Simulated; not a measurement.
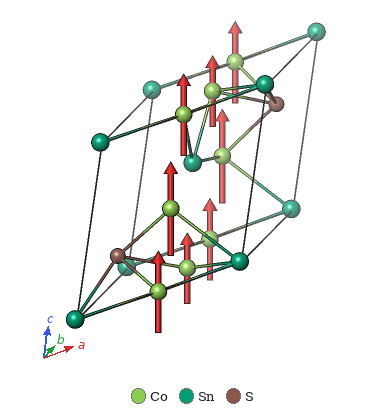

A ball-and-stick picture of a crystal structure, seen slightly off an axis. Thin lines show the cell (the run's own, in a reduced setting), with boundary atoms drawn in all their periodic places. Arrows are the site magnetic moments above 0.25 μB (those induced on non-metal atoms are left out); longer means larger, and red and blue are up and down (without spin-orbit coupling the axis itself is arbitrary).

This is the lowest state found for Co$_{3}$Sn$_{2}$S$_{2}$. The numbers come from DFT, PAW plane waves, r2SCAN, using a cutoff energy of 500 eV, k-points about 0.37 Å⁻¹ apart, Fermi-Dirac smearing of 0.1 eV, collinear spins.

**What is the magnetic arrangement?**

Ferromagnetic (within this cell). Site moments: 3 Co +0.5 to +1.4 μB. The net spin moment of the whole cell is 2.5 μB.

The geometry is that of a known structure type with the cell strained and the atoms shaken on purpose, without relaxation. It went into a calculation with the program.

At this level of theory the cell isn't at rest (compressed, at 9 GPa), so its distances can differ from those at equilibrium, the more so the softer the solid, and its magnetic state may change on relaxation.

The run behind this (7 atoms in its input) needed 3 min on one thread (processor not recorded). The program was a development build.
